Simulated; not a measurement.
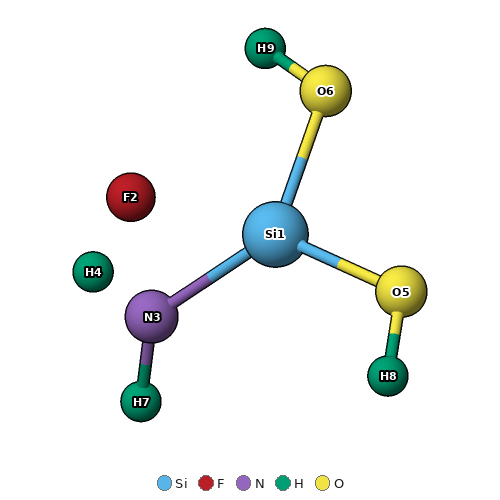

The system is the reacting system FH4NO2Si (fragments FH₄NO₂Si where the first distance is long, H₃NO₂Si + FH where the second is long); the picture shows the reference structure. The first coordinate is: distance F2–H4 (bond that forms); the second: distance Si1–F2 (bond that breaks). Relaxed at each point: all other coordinates. The scan uses a 9 × 9 grid. Points are written as (first, second). Energies: kcal/mol, counted from the lowest grid point. Energies and slopes of some neighbouring points disagree (a jump in structure or state, or too coarse a mesh). The reference is spin-restricted, so regions where a bond is pulled apart into radicals lie too high. Theory: RKS PBE0-D4/def2-SVP.

Its coordinates:

```yaml
atoms:
  - { symbol: Si, position_ang: [-0.3295, -0.1067, 0.1334] }
  - { symbol: F, position_ang: [1.4695, 0.1049, 0.9839] }
  - { symbol: N, position_ang: [0.6140, 0.1834, -1.1781] }
  - { symbol: H, position_ang: [1.5302, 0.2976, -0.2093] }
  - { symbol: O, position_ang: [-1.3490, 0.9117, 0.8987] }
  - { symbol: O, position_ang: [-0.8593, -1.5889, 0.5526] }
  - { symbol: H, position_ang: [0.5040, 0.6598, -2.0599] }
  - { symbol: H, position_ang: [-1.1633, 1.8486, 0.7841] }
  - { symbol: H, position_ang: [-0.4164, -2.3104, 0.0945] }
```

Range: distance F2–H4 (bond that forms) from 0.819 to 2.319 Å; distance Si1–F2 (bond that breaks) from 1.539 to 3.339 Å.

What landscape does the calculation give?

The lowest grid point is at (2.319 Å, 1.673 Å). It lies at the edge of the scanned range, so the true minimum may lie outside. Some other grid points that lie below all their computed neighbours, which need not make them true minima: (2.088 Å, 3.062 Å) (58 kcal/mol higher); (0.930 Å, 3.062 Å) (69 kcal/mol higher). The highest grid point, (0.819 Å, 1.539 Å), lies 131 kcal/mol above the lowest.

```
second ↓, first →  0.819  0.930  1.084  1.259  1.450  1.653  1.866  2.088  2.319
            3.339     85     71     74     83     74     66     63     61     60
            3.062     84     69     70     74     66     61     59     58     58
            2.795     87     71     70     71     65     61     60     60     61
            2.539     90     76     75     75     71     67     81     81     82
            2.296     90     76     73     71     67     64     62     60     59
            2.067     91     74     67     59     51     44     40     37     35
            1.857     95     76     63     49     36     27     20     16     13
            1.673    108     86     67     47     30     17      9      3      0
            1.539    131    106     82     57     37     22     12      6      2
```

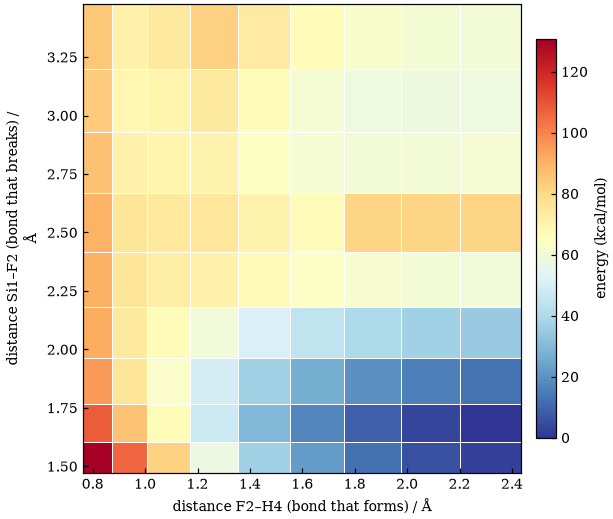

The picture shows one coloured cell a grid point.

Each point was launched as `dft run input.yaml --threads 1 --pin off --max-ram 2560MiB --backend cpu --events-out ev --progress --plain --runs-dir out`. The whole map (81 points run) took 32 min on 1 thread of Arm Neoverse V2, on a shared host.
